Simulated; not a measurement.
# How Li(100) screens a field

Aim: image plane and induced charge of Li(100).

Method: plane-wave DFT, PBE, built-in PAW, in the first sound run; inputs show where later runs differ.

### Step 1. The starting structure

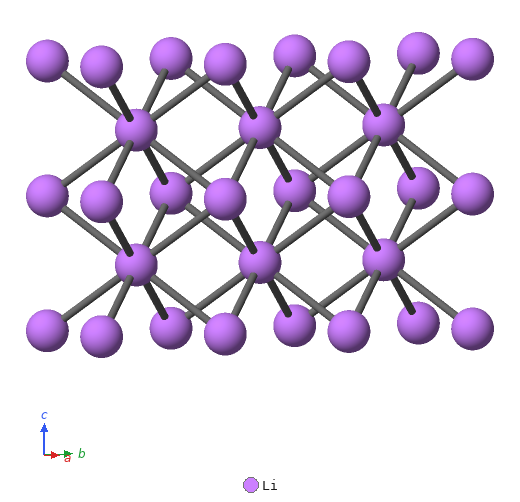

The starting structure, seen from the side, with the c axis up (lithium purple). 1×3×1 cells are drawn. Some periodic images of atoms are drawn too.

The cell holds 5 atoms: 5 Li. Cell: a = 3.490 Å, b = 3.490 Å, c = 24.980 Å, α = 90.0°, β = 90.0°, γ = 90.0°. Vacuum lies along c.

### Step 2. Single point, field 0

A sawtooth potential applies the field, turning back in the middle of the vacuum. With the dipole correction the typed value is the field outside the slab. The induced dipole is small, so the SCF threshold is tight.

File input.yaml:

```yaml
crystal:
  lattice:
    - [3.49, 0.0, 0.0]
    - [0.0, 3.49, 0.0]
    - [0.0, 0.0, 24.98]
  atoms:
    - { symbol: Li, position: [0.0, 0.0, 0.3602882306] }
    - { symbol: Li, position: [0.5, 0.5, 0.4301441153] }
    - { symbol: Li, position: [0.0, 0.0, 0.5] }
    - { symbol: Li, position: [0.5, 0.5, 0.5698558847] }
    - { symbol: Li, position: [0.0, 0.0, 0.6397117694] }
kpoints:
  mp_grid: { grid: [14, 14, 1] }
hamiltonian:
  xc: pbe
scf:
  occupations: { method: fermi_dirac, width: 0.1 }
  convergence: { dr2_threshold: 1.0e-10 }
efield:
  axis: 3
  dipole_correction: true
  ramp_position: 0.97
  ramp_width: 0.06
  amplitude: 0
output:
  forces: true
  write_potential: true
  write_density: true
  volumetric_format: npy
```

On the command line:

```console
dft run input.yaml --threads 2 --pin off --max-ram 3072MiB --backend cpu --events-out ev --progress --plain --runs-dir out
```

Numbers of over 12 decimals in the logs are rounded to 6 here.

Log:

```text
Engine: dft, aarch64-unknown-linux-gnu
Pseudopotentials: kind: paw
Pseudopotential: Li, paw, valence charge 3, recommended cutoff 420 eV (normal), Li.paw
Functional definition: PBE
  parameter kappa = 0.804
  parameter beta = 0.066725
  exchange = pbe_x(kappa = kappa, mu = beta*pi^2/3)
  correlation = pbe_c(beta = beta)
Crystal: 5 atoms, lattice volume = 304.259 Å³
Basis set: ecut = 420 eV, 5903 PW (Γ), exchange–correlation on 48×48×360 points (8 copies of the dense FFT grid, shifted against one another)
Bands: 13, of which v1, the nominal top of the filled ones, is band 8 counted from 1 (7 counted from 0)
Symmetry: 8 space group operations
k-points: 36 of 196
Non-local potential: Li, projectors of the file, l = 0: 3, l = 1: 2, l = 2: 1
PAW form: soft (Blöchl's): semilocal exchange-correlation on the pseudo side does not see the compensation charge
PAW one-centre angular grid: Li, 110 points (default); XC on 64 Gauss nodes
Initial density: superposition of atomic densities (neutral atoms: chi_scale 0, normalization atom), corrected by the library's trained network
Initial wavefunctions: pseudopotential atomic-orbital guess
Functional: x = pbe(κ = 0.804, μ = 0.219515), c = pbe(β = 0.066725)
SCF iter   1: F=—  HF=-1022.759671 eV  |F-HF|=—  |Δ(HF+E_count)|=         —  Δρ=4.91e-4  dr2=6.73e-3  ethr=1.77e-3  p=0.000 e·Å  D=5.80e-15 V/Å  ΔV_dip=-0.00 eV  dr2_dipole=5.26e-11  V_vac-E_F(+/−)=2.88/2.88 eV  ⟨swp⟩=7.7  Hψ=3438  notcnv=0
efield: sawtooth ramp at fractional position 0.9700 (set: `efield.ramp_position`, or a place that a band, a saddle search or an elastic batch's reference lends), width 0.0600; the density the first Hamiltonian is built on has a dipole p = 0.000 e·Å; the dipole correction subtracts the counter field D = 5.80e-15 V/Å, which shifts the + side's vacuum level by -0.00 eV against the − side's; the planar-averaged density in the ramp window peaks in size at 7.9e-6 e/Å³
preconditioner: auto → LDOS  [metal: Δε(μ)=0.019 eV  Ē_g=3.334 eV  σ=0.100 eV  W_gap=0.05  n_scr=12 (ndim 8)  ℏωp=4.8 eV  f_vac=0.528  D(μ)=2.77/eV (n_scr^D=10)  β→1.0]
SCF iter   2: F=—  HF=-1022.758713 eV  |F-HF|=—  |Δ(HF+E_count)|=   9.58e-4  Δρ=1.61e-4  dr2=1.40e-4  ethr=4.49e-5  p=-0.000 e·Å  D=-2.15e-6 V/Å  ΔV_dip=0.00 eV  dr2_dipole=9.44e-10  V_vac-E_F(+/−)=2.97/2.97 eV  ⟨swp⟩=1.4  Hψ=787  notcnv=0
SCF iter   3: F=—  HF=-1022.758814 eV  |F-HF|=—  |Δ(HF+E_count)|=   1.01e-4  Δρ=4.40e-5  dr2=1.03e-5  ethr=9.33e-7  p=-0.000 e·Å  D=-5.65e-7 V/Å  ΔV_dip=0.00 eV  dr2_dipole=1.76e-9  V_vac-E_F(+/−)=2.96/2.96 eV  ⟨swp⟩=2.1  Hψ=588  notcnv=0
SCF iter   4: F=—  HF=-1022.758768 eV  |F-HF|=—  |Δ(HF+E_count)|=   4.66e-5  Δρ=5.78e-6  dr2=2.65e-7  ethr=6.87e-8  p=0.000 e·Å  D=6.16e-8 V/Å  ΔV_dip=-0.00 eV  dr2_dipole=1.97e-10  V_vac-E_F(+/−)=2.96/2.96 eV  ⟨swp⟩=1.9  Hψ=561  notcnv=0
SCF iter   5: F=—  HF=-1022.758769 eV  |F-HF|=—  |Δ(HF+E_count)|=   1.59e-6  Δρ=9.70e-7  dr2=1.28e-8  ethr=1.76e-9  p=-0.000 e·Å  D=-7.01e-8 V/Å  ΔV_dip=0.00 eV  dr2_dipole=3.95e-12  V_vac-E_F(+/−)=2.96/2.96 eV  ⟨swp⟩=2.1  Hψ=571  notcnv=0
SCF iter   6: F=—  HF=-1022.758769 eV  |F-HF|=—  |Δ(HF+E_count)|=   9.52e-9  Δρ=2.92e-7  dr2=1.51e-9  ethr=8.53e-11  p=-0.000 e·Å  D=-1.93e-8 V/Å  ΔV_dip=0.00 eV  dr2_dipole=1.47e-15  V_vac-E_F(+/−)=2.96/2.96 eV  ⟨swp⟩=1.9  Hψ=561  notcnv=0
SCF iter   7: F=-1022.758769 eV  HF=-1022.758769 eV  |F-HF|=6.33e-11  |Δ(HF+E_count)|=   1.20e-9  Δρ=7.58e-8  dr2=4.58e-11  ethr=1.00e-12  p=-0.000 e·Å  D=-4.50e-9 V/Å  ΔV_dip=0.00 eV  dr2_dipole=4.56e-15  V_vac-E_F(+/−)=2.96/2.96 eV  ⟨swp⟩=5.7  Hψ=2298  notcnv=0
SCF 1 converged in 7 iterations: F = -1022.758769 eV  dr2 = 4.58e-11
  greatest PAW one-centre occupation: 1.000 electrons in one spin orbital (limit 2), on the Li atom at site 0 (counted from 0), in its partial waves of l = 0
WARN: The output density's exchange-correlation potential varies sharply where the density is thin. Do not read a vacuum level from v_tot or v_xc, or from such a field of the output density. On a cell that repeats whose density bears no net charge and no dipole along the vacuum's axis use v_es (v_loc + v_h of the components); under efield.dipole_correction with no amplitude use v_es + v_field, which holds any externa [...]
SCF converged after 7 iterations
Free energy (F): -1022.758769 eV
Harris-Foulkes:  -1022.758769 eV  (|F-HF|=6.33e-11)
Internal energy: -1022.668715 eV  (E = F + TS)
E sigma→0 (E₀):  -1022.713742 eV
Entropy (-TS):   -0.090054 eV (-18.011 meV/atom)
Fermi energy:    -1.518991 eV
Dipole field:    D = -0.000000 V/Å  (p = -0.000000 e·Å, saw-weighted, corrected)
Work function:   Φ+ = 2.9629 eV   Φ− = 2.9629 eV
Levels:          The Fermi level and band energies are counted from a zero that moves with the ramp; work functions are not
--- Per-component energies (eV) ---
  E_band       = -497.866789
  E_kinetic    = 103.935974
  E_local      = -3646.439130  (includes V_loc(G=0)·N_el)
  E_nonlocal   = -166.437229
  E_hartree    = 1668.562801
  E_xc         = -48.916876
  E_vxc        = -62.922081  (∫ρ·V_xc dr)
  E_paw        = -104.969867  (= ΣΔE_a)
  E_vpaw       = -63.129754  (= ΣTr[D̂ρ^β])
  E_aug_tail   = 0.000077  (compensation charges beyond the density's cutoff)
  E_efield     = 0.000000  (sawtooth field / dipole correction)
  E_vefield    = 0.000000  (∫n·V_field dr)
  E_ewald      = 1171.595534
  E_smearing   = -0.090054  (= −TS)
  E_closure    = -0.000000  (closes the sum)
  Σ components = -1022.758769   (vs F -1022.758769, Δ=0.00e0)
--- Forces (eV/Å), atoms counted from 1 ---
  atom   1  Li     0.00000000     0.00000000    -0.00569894
  atom   2  Li     0.00000000     0.00000000     0.07932493
  atom   3  Li     0.00000000     0.00000000     0.00000006
  atom   4  Li    -0.00000000     0.00000000    -0.07932490
  atom   5  Li    -0.00000000     0.00000000     0.00569888
  max |Σ_I F_I| component: 2.29e-8 eV/Å
--- Band table (eV; the first three rows and the last of 36) ---
  k-point 0: bands = [... 4 lower, -48.0857, -4.7897, -4.0550, -2.8705, -1.5915, -0.3406, 0.9731, 1.3127, ... 1 higher]
  k-point 1: bands = [... 4 lower, -48.0858, -4.7421, -4.0072, -2.8219, -1.5410, -0.2889, 1.0242, 1.3720, ... 1 higher]
  k-point 2: bands = [... 4 lower, -48.0862, -4.5992, -3.8640, -2.6773, -1.3931, -0.1410, 1.1657, 1.5370, ... 1 higher]
  k-point 35: bands = [... 4 lower, -48.0865, -0.9678, -0.9678, -0.0535, -0.0535, 1.5204, 1.5204, 1.5415, ... 1 higher]
```

Elapsed: 13 s, on 2 threads of Arm Neoverse N1, shared host; peak memory 0.46 GiB; 26 s of CPU time.

Reading the cycles: dr2 is the Hartree energy of the density residual (eV), the measure of convergence; HF is the Harris–Foulkes estimate of the energy, which meets the free energy F at convergence.

This step gave:

| Quantity | Value |
| --- | --- |
| energy at zero smearing | -1022.7137 eV |
| work function, upper face | 2.963 eV |
| dipole along the normal | -1.31e-7 e·Å |

Running mean over 1.745 Å of the planar mean; the ramp of the sawtooth is left out. The electron's electrostatic potential energy less the Fermi level by z:

```csv
z (Å),electron's electrostatic potential energy less the Fermi level (eV)
4,2.96
5,2.95
6,2.90
7,2.60
8,1.02
9,-0.774
10,-0.692
11,-0.601
12,-0.598
13,-0.598
14,-0.601
15,-0.696
16,-0.766
17,1.07
18,2.61
19,2.91
20,2.95
21,2.96
```

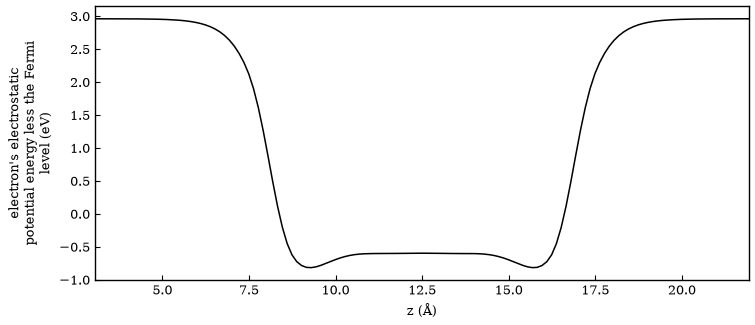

Electron's electrostatic potential energy less the Fermi level, plotted against z.

Force by atom:

```csv
atom,x (eV/Å),y (eV/Å),z (eV/Å),size
Li1,0.0000,0.0000,-0.0057,0.0057
Li2,0.0000,0.0000,0.0793,0.0793
Li3,0.0000,0.0000,0.0000,0.0000
Li4,0.0000,0.0000,-0.0793,0.0793
Li5,0.0000,0.0000,0.0057,0.0057
```

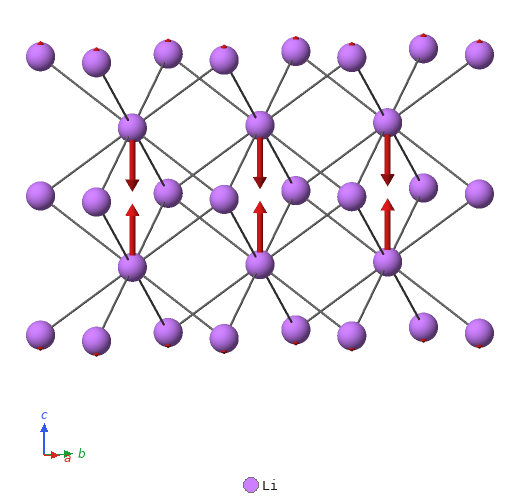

Force as arrows, the longest 0.0793 eV/Å. 1×3×1 cells are drawn. Some periodic images of atoms are drawn too.

The work function of the upper face is 2.96 eV.

### Step 3. Single point, field 0.03 V/Å

Edit input.yaml of step 2 so:

```diff
@@ -23,3 +23,3 @@
   ramp_width: 0.06
-  amplitude: 0
+  amplitude: 0.03
 output:
```

Log:

```text
[...]
Crystal: 5 atoms, lattice volume = 304.259 Å³
Basis set: ecut = 420 eV, 5903 PW (Γ), exchange–correlation on 48×48×360 points (8 copies of the dense FFT grid, shifted against one another)
Bands: 13, of which v1, the nominal top of the filled ones, is band 8 counted from 1 (7 counted from 0)
Symmetry: 8 space group operations
k-points: 36 of 196
[...]
k-point 0: bands = [... 4 lower, -48.0859, -4.7900, -4.0552, -2.8707, -1.5918, -0.3411, 0.9640, 1.3109, ... 1 higher]
  k-point 1: bands = [... 4 lower, -48.0860, -4.7423, -4.0074, -2.8221, -1.5413, -0.2894, 1.0155, 1.3698, ... 1 higher]
  k-point 2: bands = [... 4 lower, -48.0863, -4.5994, -3.8642, -2.6775, -1.3933, -0.1415, 1.1583, 1.5337, ... 1 higher]
  k-point 35: bands = [... 4 lower, -48.0866, -0.9680, -0.9680, -0.0537, -0.0537, 1.5202, 1.5202, 1.5413, ... 1 higher]
[key lines of the parts left out:]
SCF converged after 11 iterations
Free energy (F): -1022.759101 eV
Fermi energy:    -1.519202 eV
Dipole field:    D = 0.013157 V/Å  (p = 0.022123 e·Å, saw-weighted, corrected)
```

Elapsed: 16 s, on 2 threads; peak memory 0.44 GiB; 31 s of CPU time.

The dipole is 0.0221 e·Å.

### Step 4. Single point, field -0.03 V/Å

Edit input.yaml of step 3 so:

```diff
@@ -23,3 +23,3 @@
   ramp_width: 0.06
-  amplitude: 0.03
+  amplitude: -0.03
 output:
```

Log:

```text
[...]
Crystal: 5 atoms, lattice volume = 304.259 Å³
Basis set: ecut = 420 eV, 5903 PW (Γ), exchange–correlation on 48×48×360 points (8 copies of the dense FFT grid, shifted against one another)
Bands: 13, of which v1, the nominal top of the filled ones, is band 8 counted from 1 (7 counted from 0)
Symmetry: 8 space group operations
k-points: 36 of 196
[...]
k-point 0: bands = [... 4 lower, -48.0859, -4.7900, -4.0552, -2.8707, -1.5918, -0.3411, 0.9640, 1.3109, ... 1 higher]
  k-point 1: bands = [... 4 lower, -48.0860, -4.7423, -4.0074, -2.8221, -1.5413, -0.2894, 1.0155, 1.3698, ... 1 higher]
  k-point 2: bands = [... 4 lower, -48.0863, -4.5994, -3.8642, -2.6775, -1.3933, -0.1415, 1.1583, 1.5337, ... 1 higher]
  k-point 35: bands = [... 4 lower, -48.0866, -0.9680, -0.9680, -0.0537, -0.0537, 1.5202, 1.5202, 1.5413, ... 1 higher]
[key lines of the parts left out:]
SCF converged after 11 iterations
Free energy (F): -1022.759101 eV
Fermi energy:    -1.519201 eV
Dipole field:    D = -0.013157 V/Å  (p = -0.022123 e·Å, saw-weighted, corrected)
```

Run time: 16 s. Hardware: 2 threads; peak memory 0.44 GiB; 31 s of CPU time.

The dipole is -0.0221 e·Å.

### Step 5. Atoms held, field 0.1 V/Å

Edit input.yaml of step 4 so:

```diff
@@ -23,3 +23,3 @@
   ramp_width: 0.06
-  amplitude: -0.03
+  amplitude: 0.1
 output:
```

Log:

```text
[...]
Crystal: 5 atoms, lattice volume = 304.259 Å³
Basis set: ecut = 420 eV, 5903 PW (Γ), exchange–correlation on 48×48×360 points (8 copies of the dense FFT grid, shifted against one another)
Bands: 13, of which v1, the nominal top of the filled ones, is band 8 counted from 1 (7 counted from 0)
Symmetry: 8 space group operations
k-points: 36 of 196
[...]
k-point 0: bands = [... 4 lower, -48.0879, -4.7922, -4.0574, -2.8729, -1.5946, -0.3464, 0.8767, 1.2952, ... 1 higher]
  k-point 1: bands = [... 4 lower, -48.0880, -4.7446, -4.0096, -2.8243, -1.5441, -0.2946, 0.9310, 1.3509, ... 1 higher]
  k-point 2: bands = [... 4 lower, -48.0882, -4.6016, -3.8663, -2.6797, -1.3961, -0.1465, 1.0835, 1.5060, ... 1 higher]
  k-point 35: bands = [... 4 lower, -48.0882, -0.9702, -0.9702, -0.0559, -0.0559, 1.5182, 1.5182, 1.5391, ... 1 higher]
[key lines of the parts left out:]
SCF converged after 11 iterations
Free energy (F): -1022.762457 eV
Fermi energy:    -1.521453 eV
Dipole field:    D = 0.043873 V/Å  (p = 0.073770 e·Å, saw-weighted, corrected)
```

The job ended after 16 s (2 threads; peak memory 0.44 GiB).

The dipole is 0.0738 e·Å.

### Step 6. Single point, field -0.1 V/Å

Edit input.yaml of step 5 so:

```diff
@@ -23,3 +23,3 @@
   ramp_width: 0.06
-  amplitude: 0.1
+  amplitude: -0.1
 output:
```

Log:

```text
[...]
Crystal: 5 atoms, lattice volume = 304.259 Å³
Basis set: ecut = 420 eV, 5903 PW (Γ), exchange–correlation on 48×48×360 points (8 copies of the dense FFT grid, shifted against one another)
Bands: 13, of which v1, the nominal top of the filled ones, is band 8 counted from 1 (7 counted from 0)
Symmetry: 8 space group operations
k-points: 36 of 196
[...]
k-point 0: bands = [... 4 lower, -48.0879, -4.7922, -4.0574, -2.8729, -1.5946, -0.3464, 0.8767, 1.2952, ... 1 higher]
  k-point 1: bands = [... 4 lower, -48.0880, -4.7446, -4.0096, -2.8243, -1.5441, -0.2946, 0.9310, 1.3509, ... 1 higher]
  k-point 2: bands = [... 4 lower, -48.0882, -4.6016, -3.8663, -2.6797, -1.3961, -0.1465, 1.0835, 1.5060, ... 1 higher]
  k-point 35: bands = [... 4 lower, -48.0882, -0.9702, -0.9702, -0.0559, -0.0559, 1.5182, 1.5182, 1.5391, ... 1 higher]
[key lines of the parts left out:]
SCF converged after 11 iterations
Free energy (F): -1022.762457 eV
Fermi energy:    -1.521453 eV
Dipole field:    D = -0.043873 V/Å  (p = -0.073770 e·Å, saw-weighted, corrected)
```

It took 16 s on 2 threads; peak memory 0.44 GiB; 31 s of CPU time.

The dipole is -0.0738 e·Å.

### Step 7. Atoms held, field 0.15 V/Å

Edit input.yaml of step 6 so:

```diff
@@ -23,3 +23,3 @@
   ramp_width: 0.06
-  amplitude: -0.1
+  amplitude: 0.15
 output:
@@ -29 +29,2 @@
   volumetric_format: npy
+  elf: true
```

Log:

```text
[...]
Crystal: 5 atoms, lattice volume = 304.259 Å³
Basis set: ecut = 420 eV, 5903 PW (Γ), exchange–correlation on 48×48×360 points (8 copies of the dense FFT grid, shifted against one another)
Bands: 13, of which v1, the nominal top of the filled ones, is band 8 counted from 1 (7 counted from 0)
Symmetry: 8 space group operations
k-points: 36 of 196
[...]
k-point 0: bands = [... 4 lower, -48.0907, -4.7952, -4.0603, -2.8759, -1.5985, -0.3540, 0.7684, 1.2765, ... 1 higher]
  k-point 1: bands = [... 4 lower, -48.0908, -4.7476, -4.0126, -2.8273, -1.5479, -0.3021, 0.8247, 1.3298, ... 1 higher]
  k-point 2: bands = [... 4 lower, -48.0910, -4.6046, -3.8693, -2.6827, -1.3998, -0.1537, 0.9855, 1.4774, ... 1 higher]
  k-point 35: bands = [... 4 lower, -48.0907, -0.9733, -0.9733, -0.0589, -0.0589, 1.5153, 1.5153, 1.5360, ... 1 higher]
[key lines of the parts left out:]
SCF converged after 11 iterations
Free energy (F): -1022.767069 eV
Fermi energy:    -1.524573 eV
Dipole field:    D = 0.065845 V/Å  (p = 0.110714 e·Å, saw-weighted, corrected)
```

The job ended after 16 s (2 threads; peak memory 0.45 GiB; 32 s of CPU time).

Running mean over 1.745 Å of the planar mean, with the applied field; the ramp of the sawtooth is left out. The electron's electrostatic potential energy less the Fermi level by z:

| z (Å) | electron's electrostatic potential energy less the Fermi level (eV) |
| --- | --- |
| 4 | 2.52 |
| 5 | 2.66 |
| 6 | 2.75 |
| 7 | 2.55 |
| 8 | 1.03 |
| 9 | -0.765 |
| 10 | -0.694 |
| 11 | -0.601 |
| 12 | -0.596 |
| 13 | -0.599 |
| 14 | -0.601 |
| 15 | -0.694 |
| 16 | -0.775 |
| 17 | 1.07 |
| 18 | 2.67 |
| 19 | 3.08 |
| 20 | 3.27 |
| 21 | 3.43 |

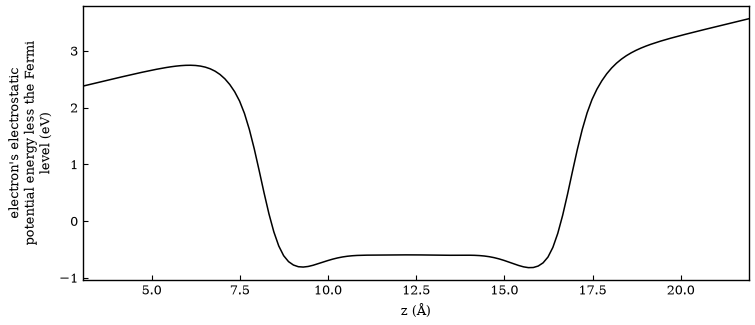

Electron's electrostatic potential energy less the Fermi level against z.

The dipole is 0.111 e·Å.

[end of part 1 of 2]

[Logs are printed without paths, hosts, clocks, repeated set-up lines and the standing remarks that a program may print on its own settings, such as how far it seeks lower states.]

[Hosts, paths, dates, database ids (printed as entryN), source tags and the programs' standing remarks are cut or masked in the printed files.]

[Maps of the electrostatic potential energy from the program leave out the sawtooth potential of an applied field or a dipole correction, so their vacuum need not be flat; planar profiles and work functions include it.]
